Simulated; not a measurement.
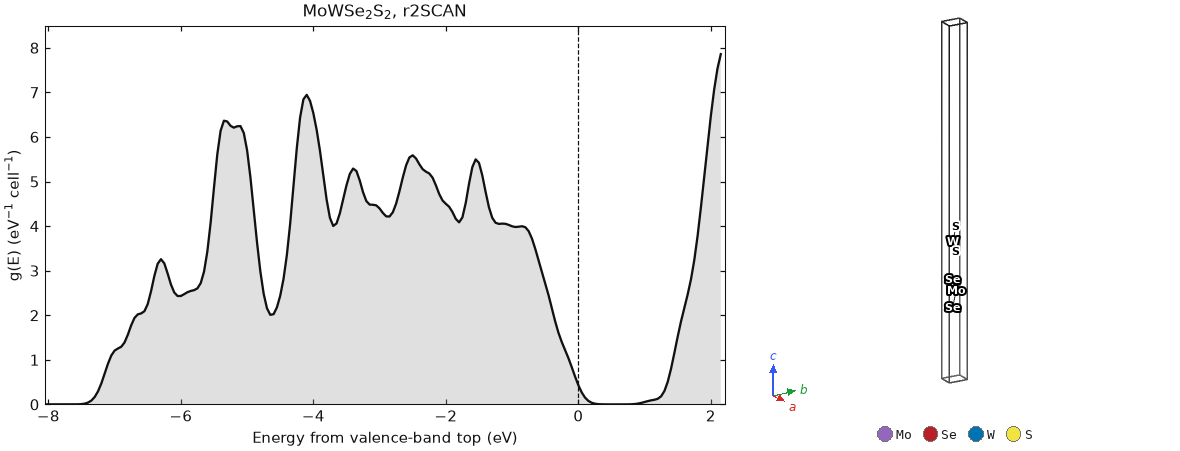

Density of states, beside the structure. Energies are counted from the top of the valence band. The curve is built from the levels of the k mesh with Gaussians 0.3 eV wide, which also blur the band edges.

The material is MoWSe₂S₂ (slab), 6 atoms in the cell, bilayer, stacking AA' type.

Level of theory: DFT, r2SCAN, plane waves, PAW, no spin polarisation, 12×12×1 k mesh.

> Metal or insulator, going by the density of states?

There is a gap; over the k points computed it is 1.13 eV.

> How wide is the upper valence band?

The upper group of valence states starts about 7.2 eV under the valence-band top, with a gap beneath it; it holds about 28 electrons a cell.

Spin-orbit coupling is left out, which matters for W.

Timing: the r2SCAN single point behind this (6 atoms in its input) needed 29 s of wall time on 4 threads of Arm Neoverse V1, with a peak memory of 1.5 GiB. The host was shared, so the time is rough. The program was a development build.
